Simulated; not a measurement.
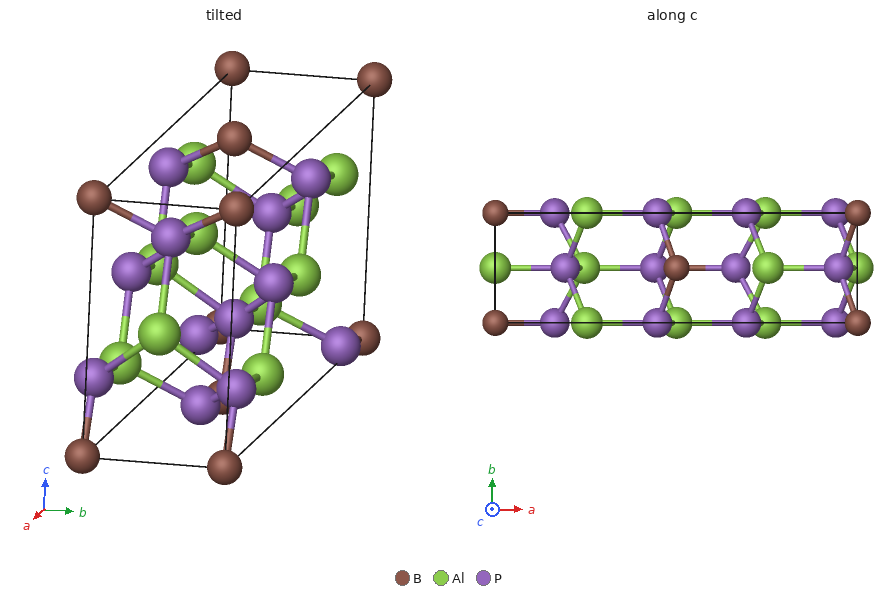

The crystal in a ball-and-stick representation, seen slightly off an axis and along the c axis. The conventional unit cell is drawn as a box.

Al₃BP₄, space group Cm (No. 8), a = 12.332 Å, b = 3.690 Å, c = 6.483 Å, α = 90.00°, β = 99.41°, γ = 90.00°. The model was built from a structure type filled with these elements by a generator (whether the compound takes this form wasn't checked). Earlier steps of the study may have refined or changed the cell and positions. It went into a calculation with the program.

This one geometry was computed with an electronic-structure code (DFT, plane waves, PAW) at four levels of theory: r2SCAN, HSE06, PBE0 and PBE. It was relaxed beforehand with r2SCAN.

Which level gives the highest pressure at this volume, and what does that say about its equilibrium volume?

Highest: PBE (1.2 GPa), which points to the largest equilibrium volume. Lowest, with the smallest volume: HSE06 (-0.4 GPa) and PBE0 (-0.6 GPa). Levels within 0.5 GPa of each other can't be told apart.

How does the band gap change with the level of theory?

PBE: a gap of 1.13 eV, indirect; r2SCAN: a gap of 1.36 eV, indirect; HSE06: a gap of 1.82 eV, indirect; PBE0: a gap of 2.51 eV, indirect.

Collect the results in a table.

| level | cutoff (eV) | k-mesh of the run's cell | gap (eV) | pressure (GPa) |
| --- | --- | --- | --- | --- |
| r2SCAN | 500 | 8×8×4 | 1.36 | 0.0 |
| HSE06 | 420 | 4×4×2 | 1.82 | -0.4 |
| PBE0 | 420 | 4×4×2 | 2.51 | -0.6 |
| PBE | 420 | 8×8×4 | 1.13 | 1.2 |

Gaps are taken on the k-mesh, the band path or extra points of each run.

Wall time of the runs with 8 atoms in the input: PBE band structure, 5 s; r2SCAN single point, 8 s; PBE0 single point, 46 s; HSE06 single point, 52 s. They ran on 4 threads of Intel Xeon 6975P-C (Granite Rapids). Launch command: `dft run input.yaml --threads 4 --pin off --max-ram 6451MiB --backend cpu --events-out ev --progress --plain --runs-dir out`. This isn't a like-for-like benchmark. The hosts were shared, and the program was a development build.
